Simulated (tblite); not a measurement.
Geometry relaxation, with input and output: C4H7Al2Cl2F (part 1 of 2)

System: C4H7Al2Cl2F, SMILES C#[C][Al-]1([F])[Cl+][Al-]([CH3])([CH3])[Cl+]1.
Method: GFN2-xTB geometry optimisation, gas phase (tblite 0.8.0).

It belongs to a series of runs on one base structure; here: H on Al replaced by ethynyl.

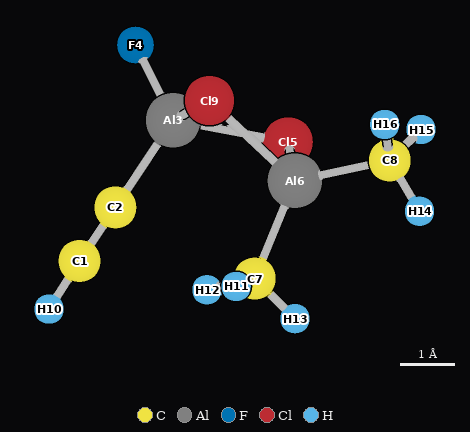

Fig. 1: The structure as given in the input (ball-and-stick view, seen at a tilt; atoms are numbered from 1 in the order of the input). Sticks mark near contacts.

**Input file**
```
{"job": {"kind": "relax", "xc": "GFN2-xTB", "basis": "xTB"}, "charge": 0, "multiplicity": 1}
C      3.446300     1.196600    -0.363300
C      2.705900     0.698900     0.448500
Al     1.517700    -0.113900     1.772400
F      2.307000    -0.408100     3.332200
Cl     0.425900    -1.851600     0.909500
Al    -0.978600    -0.340600     0.086200
C     -0.321100     0.624500    -1.528100
C     -2.793700    -1.066500     0.015400
Cl    -0.471100     0.866600     1.882500
H      4.079200     1.633600    -1.100700
H     -0.779200     1.629400    -1.637900
H      0.778300     0.805900    -1.499300
H     -0.537100     0.046700    -2.415300
H     -3.155500    -1.156400    -1.041400
H     -2.768500    -2.092100     0.477100
H     -3.463000    -0.464000     0.651000
```

The first line tells a small driver script what to run in tblite; the rest is the geometry in Å.

Machine: 1 CPU thread, shared host.

Command:
```bash
OMP_NUM_THREADS=1 python <driver script> task.json out
```

**What the program printed**
```
step      E/eV     max force
  0    -769.02248    2.112
  1    -769.17938    1.392
  2    -769.14093    4.369
  3    -769.28663    1.037
  4    -769.30608    0.347
  5    -769.35387    0.828
  6    -769.37259    0.566
  7    -769.38714    0.268
  8    -769.40053    0.327
  9    -769.41293    0.404
 10    -769.42180    0.263
 11    -769.42853    0.238
 12    -769.43366    0.220
 13    -769.43699    0.192
 14    -769.43954    0.133
 15    -769.44275    0.148
 16    -769.44717    0.262
 17    -769.45175    0.286
 18    -769.45521    0.155
 19    -769.45813    0.158
 20    -769.46169    0.232
 21    -769.46641    0.353
 22    -769.47132    0.302
 23    -769.47494    0.190
 24    -769.47741    0.165
 25    -769.47987    0.202
 26    -769.48263    0.237
 27    -769.48526    0.167
 28    -769.48789    0.187
 29    -769.49116    0.237
 30    -769.49539    0.296
 31    -769.49991    0.266
 32    -769.50381    0.263
 33    -769.50673    0.213
 34    -769.50883    0.190
 35    -769.51038    0.168
 36    -769.51185    0.094
 37    -769.51380    0.155
 38    -769.51668    0.226
 39    -769.52016    0.275
 40    -769.52327    0.194
 41    -769.52501    0.106
 42    -769.52611    0.128
 43    -769.52718    0.147
 44    -769.52860    0.126
 45    -769.52968    0.092
 46    -769.53090    0.077
 47    -769.53226    0.111
 48    -769.53340    0.095
 49    -769.53403    0.059
 50    -769.53440    0.057
 51    -769.53478    0.051
 52    -769.53522    0.059
 53    -769.53565    0.058
 54    -769.53601    0.049
 55    -769.53633    0.047
 56    -769.53669    0.061
 57    -769.53721    0.074
 58    -769.53782    0.060
 59    -769.53827    0.052
 60    -769.53857    0.049
 61    -769.53886    0.049
 62    -769.53913    0.067
 63    -769.53940    0.057
 64    -769.53962    0.051
 65    -769.53980    0.032
 66    -769.53999    0.031
 67    -769.54026    0.084
 68    -769.54067    0.071
 69    -769.54130    0.152
 70    -769.54204    0.098
 71    -769.54291    0.143
 72    -769.54357    0.062
 73    -769.54411    0.075
 74    -769.54466    0.133
 75    -769.54534    0.133
 76    -769.54573    0.088
 77    -769.54594    0.027
 78    -769.54602    0.020
 79    -769.54608    0.041
 80    -769.54617    0.045
 81    -769.54629    0.074
 82    -769.54641    0.024
 83    -769.54650    0.022
 84    -769.54658    0.025
 85    -769.54668    0.044
 86    -769.54682    0.050
 87    -769.54703    0.042
 88    -769.54728    0.044
 89    -769.54753    0.049
 90    -769.54777    0.065
 91    -769.54803    0.061
 92    -769.54829    0.049
 93    -769.54850    0.038
 94    -769.54866    0.032
 95    -769.54881    0.038
 96    -769.54895    0.032
 97    -769.54909    0.031
 98    -769.54922    0.027
 99    -769.54934    0.032
100    -769.54944    0.039
101    -769.54953    0.032
102    -769.54961    0.025
103    -769.54969    0.026
104    -769.54975    0.019
105    -769.54982    0.018
106    -769.54988    0.024
107    -769.54995    0.016
108    -769.55001    0.048
109    -769.55009    0.030
110    -769.55020    0.020
111    -769.55026    0.023
112    -769.55034    0.025
113    -769.55044    0.022
114    -769.55055    0.024
115    -769.55064    0.027
116    -769.55071    0.020
117    -769.55076    0.017
118    -769.55082    0.024
119    -769.55090    0.038
120    -769.55097    0.041
121    -769.55105    0.020
122    -769.55112    0.018
123    -769.55119    0.031
124    -769.55126    0.034
125    -769.55134    0.026
126    -769.55144    0.027
127    -769.55158    0.029
128    -769.55174    0.047
129    -769.55180    0.061
130    -769.55197    0.028
131    -769.55205    0.019
132    -769.55217    0.041
133    -769.55229    0.055
134    -769.55244    0.059
135    -769.55258    0.038
136    -769.55268    0.029
137    -769.55279    0.038
138    -769.55295    0.036
139    -769.55317    0.051
140    -769.55340    0.050
141    -769.55361    0.043
142    -769.55381    0.037
143    -769.55406    0.049
144    -769.55439    0.065
145    -769.55455    0.098
146    -769.55513    0.060
147    -769.55544    0.037
148    -769.55570    0.023
149    -769.55577    0.034
150    -769.55587    0.028
151    -769.55600    0.036
152    -769.55605    0.033
153    -769.55611    0.028
154    -769.55614    0.013
155    -769.55617    0.011
156    -769.55620    0.023
157    -769.55624    0.041
158    -769.55631    0.052
159    -769.55641    0.056
160    -769.55650    0.041
161    -769.55662    0.025
162    -769.55668    0.018
163    -769.55673    0.018
164    -769.55675    0.015
165    -769.55678    0.011
166    -769.55679    0.009
```

**Trajectory as extended XYZ (Å, eV, eV/Å), 14 of the 167 frames kept, from step=0 to step=166**
```
16
Properties=species:S:1:pos:R:3:forces:R:3 step=0 energy=-769.02248
C     3.4463    1.1966   -0.3633    0.2740   0.2050  -0.3790
C     2.7059    0.6989    0.4485   -0.3840  -0.1490   0.1630
Al    1.5177   -0.1139    1.7724    0.8400  -0.3670   1.6630
F     2.3070   -0.4081    3.3322   -1.1090   0.2780  -1.7760
Cl    0.4259   -1.8516    0.9095    0.4550  -0.0340  -0.0550
Al   -0.9786   -0.3406    0.0862   -0.0820   0.3110  -0.6830
C    -0.3211    0.6245   -1.5281    0.7280   0.5640   0.7240
C    -2.7937   -1.0665    0.0154    0.1010  -0.7550   0.3750
Cl   -0.4711    0.8666    1.8825    0.2850   0.2700   0.1080
H     4.0792    1.6336   -1.1007   -0.1770  -0.1590   0.3230
H    -0.7792    1.6294   -1.6379    0.1280  -0.5590  -0.0590
H     0.7783    0.8059   -1.4993   -0.4790  -0.0520  -0.2480
H    -0.5371    0.0467   -2.4153   -0.0560   0.0170  -0.2900
H    -3.1555   -1.1564   -1.0414    0.0940   0.1670   1.1140
H    -2.7685   -2.0921    0.4771   -0.4070   0.5610  -0.4480
H    -3.4630   -0.4640    0.6510   -0.2090  -0.2990  -0.5310
16
Properties=species:S:1:pos:R:3:forces:R:3 step=13 energy=-769.43699
C     3.4158    1.1845   -0.3480    0.1350   0.0850  -0.1070
C     2.6443    0.6975    0.4418   -0.0360  -0.0430   0.1210
Al    1.5102   -0.1311    1.7843   -0.0410  -0.0040  -0.0430
F     2.1486   -0.4344    3.2748   -0.1080  -0.0380  -0.0140
Cl    0.5507   -1.8303    0.7972   -0.0290   0.0990  -0.0300
Al   -0.9703   -0.3204    0.0629    0.0610   0.0220  -0.0400
C    -0.2499    0.6369   -1.5258    0.0060   0.0290  -0.0120
C    -2.7865   -1.1132    0.1371    0.0400  -0.0290   0.0750
Cl   -0.3880    0.9590    1.8363   -0.0010  -0.0810  -0.0840
H     4.0757    1.6161   -1.0503   -0.0270  -0.0180   0.0320
H    -0.7503    1.6048   -1.6376   -0.0500  -0.0020   0.0000
H     0.8199    0.8542   -1.5906    0.0060  -0.0580   0.0910
H    -0.4985    0.0780   -2.4312   -0.0350  -0.0230  -0.0580
H    -3.0811   -1.1296   -0.9199   -0.0190   0.0130   0.0850
H    -2.9001   -2.1396    0.5012    0.0630   0.0240   0.0090
H    -3.5480   -0.5236    0.6564    0.0350   0.0230  -0.0240
16
Properties=species:S:1:pos:R:3:forces:R:3 step=26 energy=-769.48263
C     3.4614    1.2059   -0.3167   -0.1350  -0.0880   0.1740
C     2.7167    0.7254    0.5074    0.0670   0.0510  -0.1160
Al    1.4710   -0.1303    1.7308    0.1260   0.0310   0.0490
F     1.8637   -0.5492    3.2766    0.0280  -0.0110   0.0180
Cl    0.6058   -1.7948    0.6372   -0.0700   0.0160  -0.0380
Al   -0.9715   -0.3195    0.0021   -0.0100  -0.0060  -0.0110
C    -0.2741    0.6316   -1.5850    0.0210   0.0250  -0.0780
C    -2.7535   -1.1192    0.2325   -0.0440   0.0100  -0.0430
Cl   -0.3923    0.9892    1.7265   -0.0260  -0.0150  -0.0490
H     4.1069    1.6312   -1.0328    0.0440   0.0220   0.0060
H    -0.7474    1.6123   -1.6903   -0.0130   0.0560  -0.0030
H     0.8033    0.8172   -1.5482    0.0860   0.0440  -0.0360
H    -0.4670    0.1186   -2.5308   -0.0040  -0.0430   0.0170
H    -3.1011   -1.1578   -0.8057   -0.0820  -0.0490  -0.0130
H    -2.8371   -2.1350    0.6206    0.0150  -0.0730   0.0610
H    -3.4924   -0.5167    0.7645   -0.0020   0.0300   0.0620
16
Properties=species:S:1:pos:R:3:forces:R:3 step=38 energy=-769.51668
C     3.5059    1.2200   -0.2387    0.1520   0.0870  -0.1260
C     2.7662    0.7256    0.5781   -0.1710  -0.0990   0.1100
Al    1.4532   -0.1487    1.7290    0.1120   0.0860  -0.0990
F     1.7392   -0.6386    3.2781    0.0320   0.0070  -0.0060
Cl    0.5997   -1.7396    0.5165   -0.0140  -0.0900  -0.0230
Al   -1.0171   -0.3109   -0.1133    0.0410   0.0800  -0.1090
C    -0.2597    0.6667   -1.6725    0.0210   0.0360   0.0050
C    -2.7738   -1.1430    0.2783    0.0910  -0.0090   0.0570
Cl   -0.3961    0.9907    1.6130   -0.0390   0.0330   0.0360
H     4.1634    1.6575   -0.9459   -0.1000  -0.0680   0.1600
H    -0.7202    1.6529   -1.8009   -0.0290  -0.0310  -0.0050
H     0.8215    0.8525   -1.6093   -0.0500  -0.0460   0.0330
H    -0.4260    0.1404   -2.6155   -0.0060  -0.0080  -0.0490
H    -3.3032   -1.2810   -0.6694   -0.0060   0.0080   0.0280
H    -2.7436   -2.1267    0.7627   -0.0140   0.0520  -0.0040
H    -3.4169   -0.5088    0.8984   -0.0210  -0.0370  -0.0090
16
Properties=species:S:1:pos:R:3:forces:R:3 step=51 energy=-769.53478
C     3.5336    1.2215   -0.1502   -0.0240   0.0000   0.0080
C     2.7282    0.7097    0.5903    0.0370   0.0030  -0.0140
Al    1.4004   -0.1785    1.6891   -0.0090   0.0080  -0.0150
F     1.6996   -0.6758    3.2334   -0.0070  -0.0110  -0.0140
Cl    0.5716   -1.7403    0.4215   -0.0020  -0.0230   0.0040
Al   -1.0426   -0.2872   -0.2033   -0.0220  -0.0090   0.0400
C    -0.2739    0.6780   -1.7588    0.0060   0.0050  -0.0140
C    -2.7506   -1.1374    0.3424   -0.0190  -0.0010  -0.0140
Cl   -0.4204    0.9971    1.5493   -0.0170   0.0010  -0.0040
H     4.2271    1.6764   -0.8003    0.0470   0.0200   0.0060
H    -0.7249    1.6659   -1.8968   -0.0190   0.0150   0.0040
H     0.8025    0.8514   -1.6300    0.0290   0.0160  -0.0050
H    -0.3901    0.1664   -2.7181   -0.0160  -0.0330   0.0130
H    -3.3673   -1.3413   -0.5386    0.0070  -0.0010   0.0160
H    -2.6383   -2.0955    0.8653   -0.0080   0.0330   0.0020
H    -3.3627   -0.5014    0.9934    0.0180  -0.0230  -0.0130
16
Properties=species:S:1:pos:R:3:forces:R:3 step=64 energy=-769.53962
C     3.5759    1.2406   -0.1120   -0.0140  -0.0020   0.0140
C     2.7333    0.7075    0.5706    0.0420   0.0180  -0.0220
Al    1.3835   -0.1849    1.6391    0.0050  -0.0030  -0.0020
F     1.6538   -0.7067    3.1802    0.0220  -0.0100   0.0210
Cl    0.5505   -1.7534    0.3858    0.0180   0.0050  -0.0040
Al   -1.0536   -0.2822   -0.2141   -0.0050   0.0230  -0.0190
C    -0.2804    0.6781   -1.7739   -0.0160  -0.0040  -0.0060
C    -2.7493   -1.1337    0.3642   -0.0070   0.0010   0.0020
Cl   -0.4316    1.0016    1.5299    0.0090   0.0040   0.0000
H     4.3059    1.7111   -0.7109    0.0010  -0.0050   0.0210
H    -0.7474    1.6556   -1.9349   -0.0100  -0.0060   0.0020
H     0.7954    0.8706   -1.6592   -0.0190  -0.0090   0.0090
H    -0.3980    0.1374   -2.7176    0.0020  -0.0100  -0.0070
H    -3.3893   -1.3698   -0.4904    0.0050  -0.0120   0.0020
H    -2.6068   -2.0723    0.9138   -0.0180  -0.0070  -0.0080
H    -3.3493   -0.4905    1.0179   -0.0140   0.0170  -0.0030
16
Properties=species:S:1:pos:R:3:forces:R:3 step=77 energy=-769.54594
C     3.6761    1.2823   -0.0244   -0.0070  -0.0140   0.0210
C     2.7889    0.7121    0.5650    0.0130   0.0190  -0.0100
Al    1.4163   -0.2019    1.5831   -0.0040   0.0020   0.0200
F     1.6973   -0.7519    3.1139   -0.0010  -0.0080   0.0040
Cl    0.5520   -1.7340    0.3121    0.0050  -0.0260   0.0020
Al   -1.0929   -0.2757   -0.2183    0.0040  -0.0040   0.0010
C    -0.3459    0.6559   -1.8054    0.0060   0.0030  -0.0150
C    -2.7797   -1.1241    0.3916    0.0060   0.0110   0.0090
Cl   -0.3961    0.9997    1.5029   -0.0020  -0.0060  -0.0020
H     4.4494    1.7786   -0.5417   -0.0020   0.0030  -0.0120
H    -0.8324    1.6130   -2.0173   -0.0090  -0.0010  -0.0040
H     0.7226    0.8777   -1.6730    0.0010   0.0180  -0.0030
H    -0.4237    0.0729   -2.7281   -0.0130  -0.0030  -0.0040
H    -3.4019   -1.4087   -0.4618    0.0050  -0.0040   0.0020
H    -2.6409   -2.0332    0.9891    0.0010  -0.0010  -0.0010
H    -3.3966   -0.4537    1.0010   -0.0040   0.0110  -0.0070
```

Run time: the GFN2-xTB geometry optimisation behind this (16 atoms in its input) needed 1.7 s on one thread of Arm Neoverse V2, with a peak memory of 0.18 GiB. The machine was shared with other jobs, which can slow a run.
